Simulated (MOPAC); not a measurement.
# C3H7I (2-iodopropane) at MNDO

What is the vertical ionisation energy of C3H7I (2-iodopropane) at MNDO? 

The results are computed with MOPAC 23.2.5.

6 further runs of the same task are left out: 1 that didn't finish, 5 set aside as unsound or not needed.

**1. Starting point**

C3H7I has 11 atoms, charge 0, and is taken as a singlet. SMILES: `CC(C)I`. Geometry: optimised at MNDO.

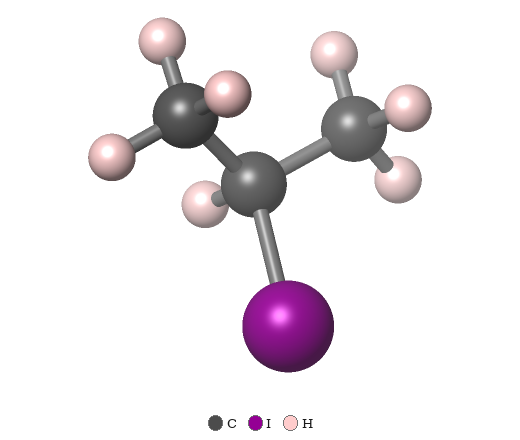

The structure, seen from a chosen angle (carbon dark grey, iodine purple, hydrogen pink).

**2. Vibrational wavenumbers at MNDO**

The input, c3h7i.mop:

```
singlet force thermo mndo aux(precision=6) threads=1
C3H7I

C     -0.004239 +1     0.892957 +1    -0.967696 +1
C     -0.288200 +1    -0.422593 +1    -0.233785 +1
C      0.384439 +1    -0.514396 +1     1.140681 +1
I     -2.293966 +1    -0.788349 +1    -0.108150 +1
H     -0.458968 +1     0.887160 +1    -1.979098 +1
H     -0.402849 +1     1.769836 +1    -0.419281 +1
H      1.087152 +1     1.045616 +1    -1.099932 +1
H      0.117238 +1    -1.250217 +1    -0.860943 +1
H      0.012424 +1     0.262147 +1     1.838650 +1
H      0.202547 +1    -1.505391 +1     1.603954 +1
H      1.483918 +1    -0.390292 +1     1.053132 +1
```

On the command line:

```bash
$ mopac c3h7i.mop
```

c3h7i.out:

```text
MOPAC v23.2.5
MNDO CALCULATION RESULTS
[...]
           Empirical Formula: C3 H7 I  =    11 atoms
      MOLECULAR POINT GROUP   :   Cs
[...]
 DIPOLE           X         Y         Z       TOTAL
 POINT-CHG.    -0.070     0.107     0.107     0.167
 HYBRID        -0.482     0.735    -1.119     1.423
 SUM           -0.552     0.843    -1.012     1.428
          GRADIENT NORM =   0.06434
[...]
          ZERO POINT ENERGY      61.452 KCAL/MOL
[...]
 FREQUENCY           181.60         C  1 -- H  7         +16.5% (250.1%)      1.2%
[...]
 FREQUENCY           197.25         C  1 -- H  6         +16.3% (229.6%)      1.7%
[...]
 FREQUENCY          3268.81         C  3 -- H  9         +28.1% ( 54.8%)     98.4%
[...]
 FREQUENCY          3273.15         C  3 -- H  9         +26.3% ( 52.8%)     98.5%
[...]
 FREQUENCY          3342.26         C  3 -- H  9         +18.1% ( 41.3%)     96.7%
[...]
 FREQUENCY          3343.01         C  1 -- H  6         +18.5% ( 41.7%)     96.8%
[...]
   TEMP. (K)   PARTITION FUNCTION   H.O.F.    ENTHALPY  HEAT CAPACITY ENTROPY
                                   KCAL/MOL   CAL/MOLE    CAL/K/MOL  CAL/K/MOL
 298.00  VIB.     0.6348D+01                  1677.0000    11.9812     9.3001
         ROT.     0.1459D+06                   888.2803     2.9808    26.6094
         INT.     0.9258D+06                  2565.2803    14.9620    35.9095
         TRA.     0.2143D+28                  1480.4672     4.9680    41.2974
         TOT.                       -7.544    4045.7474    19.9300    77.2068
 200.00  VIB.     0.2566D+01                   704.5891     7.9874     5.3957
         ROT.     0.8019D+05                   596.1613     2.9808    25.4207
[...]
           FORCE CONSTANT IN CARTESIAN COORDINATES (Millidynes/A)
    ATOM   CHEMICAL       X               Y               Z
   NUMBER   SYMBOL  FORCE CONSTANT  FORCE CONSTANT  FORCE CONSTANT
      1       C        8.766495        9.137767        9.043592
      2       C        8.342682        7.966985        7.225040
      3       C        9.099937        8.804325        9.043591
      4       I        0.776521        1.389285        2.223083
      5       H        1.491302        5.346616        0.722619
      6       H        1.559491        1.669606        4.342127
      7       H        1.485339        2.040540        3.993396
      8       H        1.311788        1.904699        4.225947
      9       H        1.043971        2.185129        4.342124
     10       H        5.999024        0.838891        0.722621
[...]
 * JOB ENDED NORMALLY *
[...]
```

Wall time 0.14 s (1 thread of Arm Neoverse N1, shared host).

**3. The doublet cation: a single-point energy at MNDO**

The input, c3h7i.mop:

```
1SCF DISP DOUBLET CHARGE=1 UHF MNDO THREADS=1 AUX(PRECISION=6)
job C3H7I

C -0.004239 1 0.892957 1 -0.967696 1
C -0.288200 1 -0.422593 1 -0.233785 1
C 0.384439 1 -0.514396 1 1.140681 1
I -2.293966 1 -0.788349 1 -0.108150 1
H -0.458968 1 0.887160 1 -1.979098 1
H -0.402849 1 1.769836 1 -0.419281 1
H 1.087152 1 1.045616 1 -1.099932 1
H 0.117238 1 -1.250217 1 -0.860943 1
H 0.012424 1 0.262147 1 1.838650 1
H 0.202547 1 -1.505391 1 1.603954 1
H 1.483918 1 -0.390292 1 1.053132 1
```

On the command line:

```bash
$ mopac c3h7i.mop
```

c3h7i.out, shortened:

```text
MOPAC v23.2.5
MNDO CALCULATION RESULTS
[...]
           Empirical Formula: C3 H7 I  =    11 atoms
      MOLECULAR POINT GROUP   :   Cs
[...]
     SCF FIELD WAS ACHIEVED
[...]
                              SUM =        225.23482 KCAL/MOL = FINAL HEAT OF FORMATION
          TOTAL ENERGY            =       -814.83056 EV
          ELECTRONIC ENERGY       =      -2470.37885 EV
          CORE-CORE REPULSION     =       1655.54829 EV
          COSMO AREA              =        125.05 SQUARE ANGSTROMS
          COSMO VOLUME            =        117.52 CUBIC ANGSTROMS
          IONIZATION POTENTIAL    =         17.845554 EV
          ALPHA SOMO LUMO (EV)    =        -17.985 -7.043
          BETA  SOMO LUMO (EV)    =        -17.846 -9.327
          NO. OF ALPHA ELECTRONS  =         13
          NO. OF BETA  ELECTRONS  =         12
          MOLECULAR WEIGHT        =        169.9928         POINT GROUP:  Cs
[...]
                             CARTESIAN COORDINATES
   1    C       -0.004239000     0.892957000    -0.967696000
[...]
              NET ATOMIC CHARGES AND DIPOLE CONTRIBUTIONS
  ATOM NO.   TYPE          CHARGE      No. of ELECS.   s-Pop       p-Pop
    1          C          -0.000007        4.0000     1.22553     2.77448
    2          C          -0.083840        4.0838     1.26736     2.81648
    3          C           0.000117        3.9999     1.22549     2.77439
    4          I           0.659979        6.3400     1.97243     4.36759
    5          H           0.039547        0.9605     0.96045
    6          H           0.039952        0.9600     0.96005
    7          H           0.076454        0.9235     0.92355
    8          H           0.110611        0.8894     0.88939
    9          H           0.038908        0.9611     0.96109
   10          H           0.040586        0.9594     0.95941
   11          H           0.077693        0.9223     0.92231
 DIPOLE           X         Y         Z       TOTAL
 POINT-CHG.     1.873     0.327    -0.112     1.905
 HYBRID         0.606    -0.033    -0.135     0.622
 SUM            2.479     0.294    -0.247     2.509
[...]
                    (S**2)  =    0.762332
[...]
 * JOB ENDED NORMALLY *
[...]
```

Run time: 0.04 s. Hardware: 1 thread of Arm Neoverse N1, shared host.

**4. Results**

At MNDO:

| quantity | value |
| --- | --- |
| run 2, MNDO: heat of formation | -7.5 kcal/mol |
| run 2, MNDO: lowest harmonic wavenumber | 182 cm⁻¹ |
| run 2, MNDO: highest harmonic wavenumber | 3343 cm⁻¹ |
| run 2, MNDO: zero-point energy | 257.1 kJ/mol |
| doublet cation: total energy | -29.94447 Eh |
| doublet cation: HOMO energy (over α and β) | -17.85 eV |
| doublet cation: LUMO energy (over α and β) | -9.33 eV |
| doublet cation: heat of formation | 225.2 kcal/mol |
| doublet cation: ⟨S²⟩ | 0.762 |
| vertical ionisation energy (to the doublet cation) | 10.094 eV |

What this shows: Removing an electron at fixed nuclei costs 10.09 eV (233 kcal/mol). All 27 modes (run 2, MNDO) are real, so the shape is a minimum at this level.
